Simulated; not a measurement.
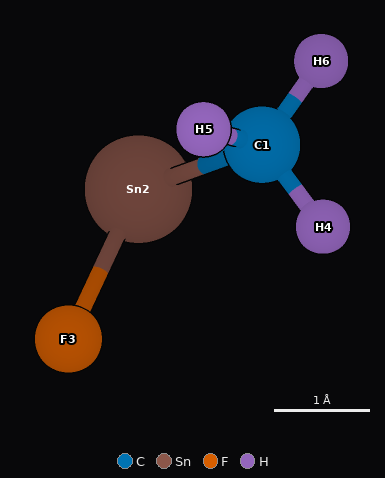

Fig. 1: The structure (ball-and-stick view, seen at a tilt; atoms are numbered from 1 in the order of the input). Sticks mark near contacts. Bond lengths as drawn: C–H 1.09 Å, C–Sn 2.18 Å and F–Sn 1.95 Å.

**Single-point calculation, with input and output: CH3FSn**

- system: CH3FSn, SMILES [CH3][Sn][F]
- method: CCSD/def2-SVPD, RHF, core potentials def2-SVPD

The geometry comes from this level: PBE0-D4/def2-TZVP.

**Output**
```
Functional definition: HF
  name "HF"
  exchange = exact_x
  correlation = 0
these checks for a lower state are left out or cut short: cluster_reference, increment
2143 factors; integrals over basis functions are off by at most 3.3e-9 eV
mean field evaluation 1: about -9583.8534 eV, gradient 3.8e1 eV
mean field evaluation 2: about -9583.9235 eV, gradient 3.8e1 eV
mean field evaluation 4: about -9587.2145 eV, gradient 3.1e0 eV
mean field evaluation 8: about -9587.2669 eV, gradient 6.4e-2 eV
mean field evaluation 16: about -9587.2670 eV, gradient 6.1e-9 eV
mean field -9587.26698583 eV, -352.3255632462 hartree, gradient 6.1e-9 eV, S^2 0.000000; 0 other end points of the search recorded, 0 dependent functions left out
6 core orbitals not correlated: weight in the atoms' cores, before any rotation towards them, 1.000 or more for the frozen orbitals, at most 0.000 for the correlated occupied ones
reference -9587.26698583 eV, -352.3255632462 hartree; 14, 14 occupied and 79, 79 virtual orbitals, 2143 factors
second order -12.38361391 eV of doubles, -0.00000000 eV of singles
cycle   1  -12.63879628 eV  change   -2.6e-1 eV  update   1.1e-1
cycle   2  -12.99364367 eV  change   -3.5e-1 eV  update   3.9e-2
cycle   3  -13.11298603 eV  change   -1.2e-1 eV  update   2.2e-2
cycle   4  -13.11394078 eV  change   -9.5e-4 eV  update   5.3e-3
cycle   5  -13.11035765 eV  change    3.6e-3 eV  update   2.6e-3
cycle   6  -13.11038268 eV  change   -2.5e-5 eV  update   8.6e-4
cycle   7  -13.11042814 eV  change   -4.5e-5 eV  update   3.8e-4
cycle   8  -13.11035514 eV  change    7.3e-5 eV  update   1.4e-4
cycle   9  -13.11036258 eV  change   -7.4e-6 eV  update   5.2e-5
cycle  10  -13.11038736 eV  change   -2.5e-5 eV  update   1.9e-5
cycle  11  -13.11037524 eV  change    1.2e-5 eV  update   7.5e-6
cycle  12  -13.11037549 eV  change   -2.6e-7 eV  update   3.1e-6
cycle  13  -13.11037679 eV  change   -1.3e-6 eV  update   1.1e-6
cycle  14  -13.11037701 eV  change   -2.2e-7 eV  update   4.5e-7
cycle  15  -13.11037750 eV  change   -4.9e-7 eV  update   1.9e-7
cycle  16  -13.11037755 eV  change   -5.7e-8 eV  update   7.9e-8
cycle  17  -13.11037760 eV  change   -4.3e-8 eV  update   4.3e-8
cycle  18  -13.11037760 eV  change   -6.3e-9 eV  update   1.3e-7
cycle  19  -13.11037759 eV  change    1.8e-8 eV  update   3.6e-8
cycle  20  -13.11037759 eV  change   -5.7e-9 eV  update   1.4e-8
cycle  21  -13.11037759 eV  change    5.7e-9 eV  update   5.6e-9
cycle  22  -13.11037759 eV  change  -8.9e-10 eV  update   2.0e-9
Total energy: -9600.37736341 eV, -352.8073607360 hartree
Checks for a lower state left out: cluster_reference, increment
```

This output came from the following input.

**Input file**
```yaml
crystal:
  periodic: [false, false, false]
  atoms:
    - {symbol: C, position_ang: [-0.389800, 0.421200, -0.282900]}
    - {symbol: Sn, position_ang: [0.257100, -0.620500, 1.513600]}
    - {symbol: F, position_ang: [1.621600, -1.634100, 0.554100]}
    - {symbol: H, position_ang: [-0.684900, -0.317800, -1.033900]}
    - {symbol: H, position_ang: [0.458100, 0.979400, -0.691900]}
    - {symbol: H, position_ang: [-1.220000, 1.107700, -0.105200]}
basis:
  gaussian:
    orbitals: def2-SVPD
correlation:
  method: ccsd
  frozen_orbitals: {C: 1, F: 1, H: 0, Sn: 4}
accuracy: high
scf:
  omitted_lower_state_checks: [cluster_reference, increment]
```

Command:
```bash
dft run molecule.yaml --threads 1 --pin off --max-ram 2610MiB --events-out events.jsonl --progress --plain --runs-dir runs
```

**Key numbers**

| quantity | value |
| --- | --- |
| outcome | converged |
| total energy | −352.807361 hartree |
| SCF energy | −352.325563 hartree |
| MP2 energy | −352.780653 hartree |
| CCSD energy | −352.807361 hartree |
| correlation energy | −0.481797 hartree |
| basis functions | 99 |
| T1 diagnostic | 0.014 |
| SCF solution under orbital rotations | stable |
| hardware | 1 thread of Arm Neoverse V2, 24 GiB of memory available, shared host |
| wall time | 24 s |
| peak memory | 0.74 GiB |
